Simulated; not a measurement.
# States layer by layer in Br/Co(0001)

The density of states of Br/Co(0001), projected onto the atoms of each layer (PBE, 6 × 6 k-points in the plane). Symbols along the top name the layers, the dashed line is the Fermi level. The brightest or darkest 1 % of values share one colour.

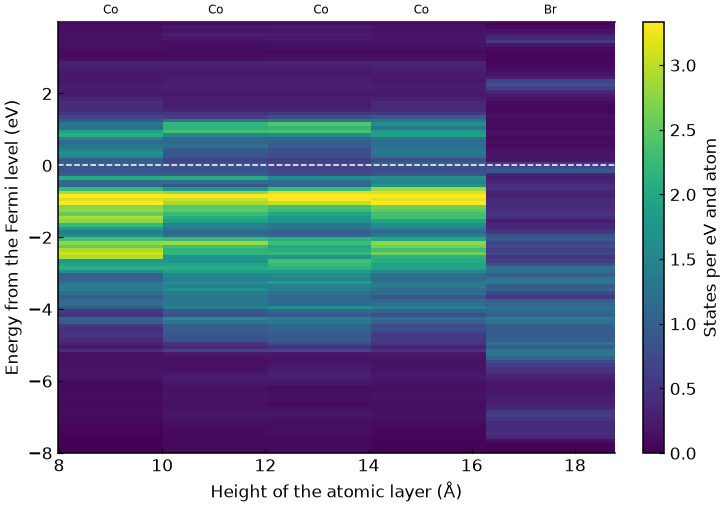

Within 1 eV of the Fermi level the Co layers at 9.0 and 15.0 Å have the most states, 1.67 per eV and atom, and the Br layer at 17.5 Å the fewest, 0.31. There is one Br atom to 10.9 Å² of surface. Br sits on the upper face alone, in fcc hollows; whether it would rather sit elsewhere isn't told here. The lower face is bare.

Unless a measurement is named, the values are calculated.

Run time: 26 min on 4 threads of Intel Xeon Platinum 8375C at 2.90GHz (Ice Lake), shared host (relaxation of atoms and DOS, PBE, spin-polarised, Co8Br, 18 atoms, k-mesh 6×6×1, cutoff 420 eV).
